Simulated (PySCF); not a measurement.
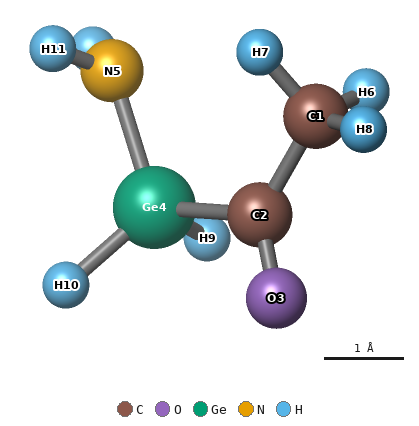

Fig. 1: The structure (ball-and-stick view, seen at a tilt; atoms are numbered from 1 in the order of the input). Sticks mark near contacts. Bond lengths as drawn: C–C 1.50 Å, C–Ge 2.01 Å, C–H 1.10 Å, C–O 1.21 Å, Ge–H 1.54 Å, Ge–N 1.84 Å and H–N 1.02 Å.

## What a change does: excited-state calculation on C₂H₇GeNO

System: C₂H₇GeNO.
Method of run 1: TDDFT PBE0/def2-TZVPD, vertical, gas phase, core orbitals frozen in the response (PySCF 2.14.0).

The geometry comes from this level: PBE0-D3(BJ)/def2-SVP. Text and figures count atoms from 1; the logs count them from 0 in places.

Input file, run 1:
```
{"job": {"kind": "uv", "xc": "PBE0", "basis": "def2-TZVPD"}, "charge": 0, "multiplicity": 1}
C     -1.641931     0.308015     0.746761
C     -0.914770    -0.863906     0.149965
O     -1.450153    -1.916570    -0.099250
Ge     1.052615    -0.675107    -0.212494
N      1.459432     1.120324    -0.310392
H     -1.265577     0.477475     1.769768
H     -1.414142     1.228289     0.187305
H     -2.723072     0.112037     0.775735
H      1.847090    -1.238008     0.981098
H      1.374956    -1.480071    -1.489801
H      1.320759     1.542647    -1.224649
H      2.393713     1.359422     0.010525
```

The first line tells a small driver script what to run in PySCF; the rest is the geometry in Å.

Launched with:
```bash
OMP_NUM_THREADS=1 python <driver script> task.json out
```

Hardware: 1 CPU thread, shared host.

Output (run 1):
```
coarse grid: 45384 points
cycle   1  E = -2286.8116402673  dE = -1.535e-01  |g| = 1.044e+00  |ddm| = 3.202e+00
cycle   2  E = -2286.2824677653  dE =  5.292e-01  |g| = 1.960e+00  |ddm| = 2.143e+00
cycle   3  E = -2286.9617843227  dE = -6.793e-01  |g| = 3.389e-01  |ddm| = 1.518e+00
cycle   4  E = -2286.9806590457  dE = -1.887e-02  |g| = 7.971e-02  |ddm| = 2.631e-01
cycle   5  E = -2286.9815941735  dE = -9.351e-04  |g| = 3.114e-02  |ddm| = 8.064e-02
cycle   6  E = -2286.9817904583  dE = -1.963e-04  |g| = 7.359e-03  |ddm| = 3.301e-02
cycle   7  E = -2286.9818010842  dE = -1.063e-05  |g| = 1.922e-03  |ddm| = 6.953e-03
cycle   8  E = -2286.9818018346  dE = -7.504e-07  |g| = 3.933e-04  |ddm| = 2.278e-03
final grid: 95264 points
cycle   9  E = -2286.9817892838  dE = -6.512e-09  |g| = 6.177e-04  |ddm| = 1.233e-02
cycle  10  E = -2286.9817890951  dE =  1.887e-07  |g| = 1.191e-03  |ddm| = 1.220e-03
cycle  11  E = -2286.9817893566  dE = -2.615e-07  |g| = 1.391e-04  |ddm| = 6.759e-04
cycle  12  E = -2286.9817893605  dE = -3.990e-09  |g| = 1.217e-05  |ddm| = 1.021e-04
cycle  13  E = -2286.9817893606  dE = -2.274e-11  |g| = 4.445e-06  |ddm| = 2.040e-05
converged SCF energy = -2286.9817893606

Static polarisability (au): isotropic 70.106, principal 56.858 73.026 80.434

Singlet excitations
state   eV       nm        f      main configurations
  1   3.5466    349.6   0.00143   H->L 0.94
  2   5.4222    228.7   0.00206   H->L+1 0.54, H-1->L 0.39
  3   5.5841    222.0   0.00876   H-1->L 0.57, H->L+1 0.41
  4   6.0357    205.4   0.02902   H->L+2 0.96
  5   6.3898    194.0   0.02683   H-1->L+1 0.93
  6   6.6597    186.2   0.19384   H->L+3 0.80, H->L+4 0.13
  7   6.7423    183.9   0.00960   H->L+4 0.85, H->L+3 0.11
  8   7.0339    176.3   0.00693   H->L+5 0.92
  9   7.2262    171.6   0.01021   H->L+6 0.54, H-1->L+2 0.27
 10   7.3149    169.5   0.04378   H-1->L+2 0.57, H->L+6 0.29

Triplet excitations (Tamm-Dancoff, eV): 2.8804 5.2273 5.4622 5.7316
```

For run 2 the input was changed thus:
```diff
-"basis": "def2-TZVPD"
+"basis": "aug-cc-pVDZ"
```

How does run 2 compare with run 1?

The total energy of run 2 is 55.5 kcal/mol higher, which measures the change of settings and not a stability. The strongest computed line goes from 6.66 to 6.49 eV (the strongest in each run, whichever transition that is). The SCF takes 12 iterations against 13. The basis functions go from 268 to 191.

Output (run 2):
```
coarse grid: 45384 points
cycle   1  E = -2286.7520362925  dE = -1.320e-01  |g| = 8.159e-01  |ddm| = 7.035e+00
cycle   2  E = -2286.2906690261  dE =  4.614e-01  |g| = 1.700e+00  |ddm| = 3.116e+00
cycle   3  E = -2286.8842202223  dE = -5.936e-01  |g| = 2.003e-01  |ddm| = 2.092e+00
cycle   4  E = -2286.8916696009  dE = -7.449e-03  |g| = 8.524e-02  |ddm| = 3.982e-01
cycle   5  E = -2286.8931890923  dE = -1.519e-03  |g| = 1.981e-02  |ddm| = 1.405e-01
cycle   6  E = -2286.8932779700  dE = -8.888e-05  |g| = 5.093e-03  |ddm| = 4.271e-02
cycle   7  E = -2286.8932842580  dE = -6.288e-06  |g| = 1.149e-03  |ddm| = 1.000e-02
final grid: 95264 points
cycle   8  E = -2286.8932776932  dE =  5.982e-07  |g| = 2.166e-03  |ddm| = 9.107e-03
cycle   9  E = -2286.8932744503  dE =  3.243e-06  |g| = 4.636e-03  |ddm| = 7.692e-03
cycle  10  E = -2286.8932786213  dE = -4.171e-06  |g| = 1.577e-04  |ddm| = 5.108e-03
cycle  11  E = -2286.8932786279  dE = -6.593e-09  |g| = 2.896e-05  |ddm| = 3.594e-04
cycle  12  E = -2286.8932786281  dE = -1.960e-10  |g| = 9.570e-06  |ddm| = 6.476e-05
converged SCF energy = -2286.8932786281

Static polarisability (au): isotropic 70.476, principal 56.975 73.567 80.887

Singlet excitations
state   eV       nm        f      main configurations
  1   3.5550    348.8   0.00147   H->L 0.93
  2   5.2541    236.0   0.00098   H->L+1 0.82, H-1->L 0.09
  3   5.5284    224.3   0.01258   H-1->L 0.87, H->L+1 0.11
  4   5.8106    213.4   0.04167   H->L+2 0.93
  5   6.1817    200.6   0.01661   H-1->L+1 0.91
  6   6.2502    198.4   0.04367   H->L+3 0.93
  7   6.3373    195.6   0.01802   H->L+4 0.82, H->L+5 0.10
  8   6.4894    191.1   0.09065   H->L+5 0.86, H->L+4 0.10
  9   6.6810    185.6   0.02720   H->L+6 0.91
 10   6.9070    179.5   0.01693   H->L+7 0.90

Triplet excitations (Tamm-Dancoff, eV): 2.8973 5.1009 5.3806 5.6962
```

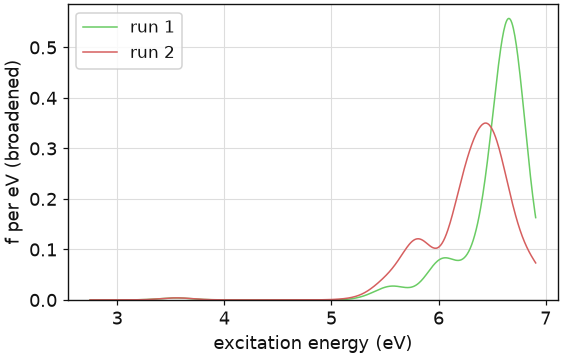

Fig. 2: Absorption of the two runs from their computed states, each broadened by a Gaussian of 0.35 eV full width; the range ends where the shorter list of states ends.

The two runs side by side:

```csv
quantity,run 1,run 2
outcome,converged,converged
total energy (hartree),−2286.981789,−2286.893279
HOMO (eV),−6.66,−6.65
LUMO (eV),−1.08,−1.08
dipole moment (D),3.00,2.99
lowest excitation (eV),3.55,3.56
SCF iterations,13,12
strongest computed line (eV),6.66,6.49
basis functions,268,191
wall time (shared host),55 s,32 s
```

For both runs: Spin–orbit coupling is left out, which matters for the heavy atoms.

Hardware used for the timed runs behind this: one thread of Arm Neoverse V2. The machines were shared with other jobs.
